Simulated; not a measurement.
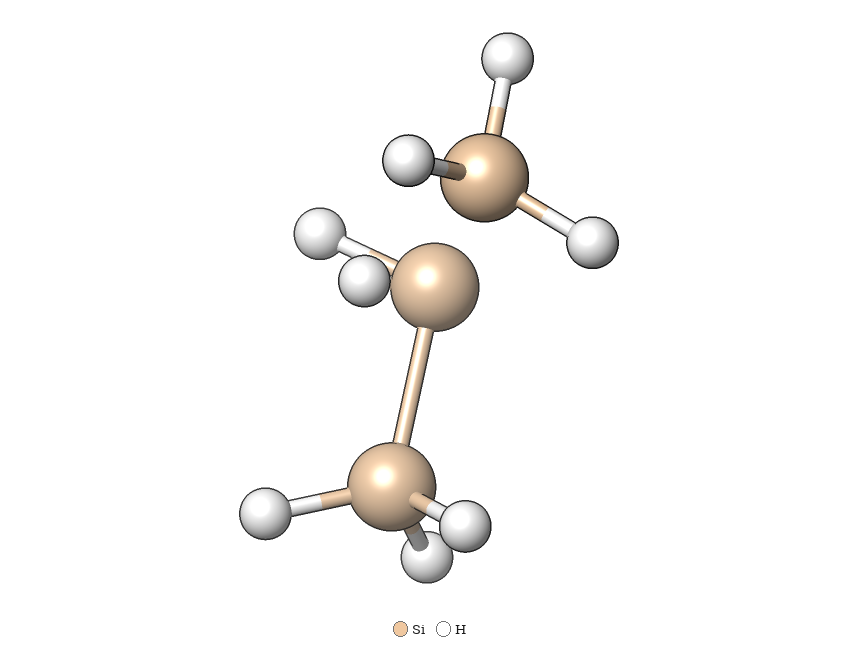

The picture shows the input geometry.

Input file:

```yaml
crystal:
  periodic: [false, false, false]
  atoms:
    - {symbol: Si, position_ang: [-0.817390, -0.483038, 0.803209]}
    - {symbol: Si, position_ang: [1.291625, -1.560117, -0.256533]}
    - {symbol: H, position_ang: [-0.010286, -0.372673, -0.887688]}
    - {symbol: H, position_ang: [-1.982780, -1.069044, 0.034545]}
    - {symbol: Si, position_ang: [-0.897230, 1.833023, 0.369880]}
    - {symbol: H, position_ang: [2.352252, -0.845912, 0.506222]}
    - {symbol: H, position_ang: [1.066516, -2.968266, 0.186082]}
    - {symbol: H, position_ang: [1.685462, -1.611831, -1.700270]}
    - {symbol: H, position_ang: [-1.592463, 2.227943, -0.894383]}
    - {symbol: H, position_ang: [-1.605616, 2.508989, 1.509645]}
    - {symbol: H, position_ang: [0.510010, 2.341025, 0.329391]}
basis:
  gaussian: {orbitals: def2-SVP}
hamiltonian: {xc: pbe0, dispersion: d4}
saddle:
  f_tol: 0.04
  max_steps: 70
  order_check: false
  mode_guess:
    - [-1.2429, 0.3563, 1.3094]
    - [0.1173, 0.2193, -0.7457]
    - [1.1256, -0.5756, -0.5637]
    - [0.0000, 0.0000, 0.0000]
    - [0.0000, 0.0000, 0.0000]
    - [0.0000, 0.0000, 0.0000]
    - [0.0000, 0.0000, 0.0000]
    - [0.0000, 0.0000, 0.0000]
    - [0.0000, 0.0000, 0.0000]
    - [0.0000, 0.0000, 0.0000]
    - [0.0000, 0.0000, 0.0000]
```

Result (its end):

```
mean field -23742.55703429 eV, -872.5228777272 hartree, gradient 1.2e-6 eV, S^2 0.000000; 0 other end points of the search recorded, 0 dependent functions left out
the calculation of the forces begins
reference -23742.55706928 eV, -872.5228790127 hartree; 25, 25 occupied and 69, 69 virtual orbitals, 968 factors
saddle step  30: F+E_penalty+E_count = -23742.71177141 eV  max|allowed force component| = 3.974e-2 eV/Å  curvature = -0.0255 eV/Å²  mode residual = 1.78e-1 eV/Å²  Δτ_max = 0.0520 Å  (14 rotations, 21 force calls, 274 SCF iters)  cluster: 3 rotations left out, max|force component along them| = 1.179e-7 eV/Å
Error: the saddle search stopped after 30 steps at a force within `saddle.f_tol`, on a geometry that it can call neither a saddle nor a minimum. The deciding curvature is -0.026 ± 0.006 eV/Å² (`saddle.curvature_tol` = 5.0e-2) with a residual of 1.78e-1 eV/Å² (`saddle.rotation.residual_tol` = 1.0e-1); the other curvature read beside it is +0.024 ± 0.026 eV/Å². A curvature within its tolerance of zero comes of noisy forces (tighten `saddle.dr2_threshold` and, under a hybrid functional on plane waves, `saddle.exx_energy_threshold`; in a Gaussian basis set `accuracy: high`), of a flat stretch of a valley (tighten `saddle.f_tol`), or of solves that end off the electron count, as they can under `cold` smearing where the levels leave a gap (set `scf.occupations.method` to `fixed`, `gaussian`, `fermi_dirac` or, not under a hybrid functional, `methfessel_paxton`). For a residual above its tolerance raise `saddle.rotation.max_rotations` and `saddle.rotation.max_unguided_rotations`, or loosen `saddle.rotation.residual_tol` where the forces' noise keeps it out of reach. The ± is a reading's asymmetry, taken as the error of a positive curvature. Such a curvature stays undecided where it or the other curvature read, less its own ±, is not over `saddle.curvature_tol`. A negative one must be confirmed at half of `saddle.amplitude`, with the atoms moved between the exchange–correlation grid's points (not under `hamiltonian.xc: hf`) and by an estimate at the nearby stationary point. Where `saddle.amplitude` is far under its default, raise it towards the default first. Otherwise see `saddle.amplitude`. From 23 of its steps this search moved with no negative curvature along its mode to follow. A search started from a geometry of this one does not count those moves and, where it converges, warns only of its own
F+E_penalty+E_count at the last step = -23742.71177141 eV
to start another search from the last step: its geometry and its mode (saddle.mode_guess, Cartesian):
  atoms:
    - { symbol: Si, position_ang: [-2.03575189, 0.00594697, 1.40804873] }
    - { symbol: Si, position_ang: [2.05046927, -1.97744659, -0.67032889] }
    - { symbol: H, position_ang: [0.81317550, -1.17869715, -0.40527414] }
    - { symbol: H, position_ang: [-3.27297294, -0.00212163, 0.50028331] }
    - { symbol: Si, position_ang: [-1.32922938, 2.08911464, 0.46439068] }
    - { symbol: H, position_ang: [3.17556973, -1.42881512, 0.14189925] }
    - { symbol: H, position_ang: [1.80574345, -3.40124110, -0.29744481] }
    - { symbol: H, position_ang: [2.39383335, -1.89377170, -2.12067701] }
    - { symbol: H, position_ang: [-1.71585392, 2.35693784, -0.95756126] }
    - { symbol: H, position_ang: [-2.02762527, 3.10864983, 1.32739211] }
    - { symbol: H, position_ang: [0.14274211, 2.32154300, 0.60937202] }
  mode_guess:
    - [-0.44395648, 0.20926227, 0.19823420]
    - [0.22989209, -0.11372072, -0.08427061]
    - [0.24419344, -0.11172496, -0.03903016]
    - [-0.38041341, 0.23647492, 0.11238628]
    - [-0.14302274, 0.05799129, 0.06216656]
    - [0.25306349, -0.13543995, -0.10676076]
    - [0.21502626, -0.11837971, -0.09826281]
    - [0.21129527, -0.11074954, -0.08857512]
    - [-0.04069670, -0.01044978, 0.02050615]
    - [-0.03320182, 0.23837386, -0.06190649]
    - [-0.11217939, -0.14163767, 0.08551276]
```

The run did not converge.

The run behind this (11 atoms in its input) lasted 94 s of wall time on 4 threads (processor not recorded). The program was a development build.
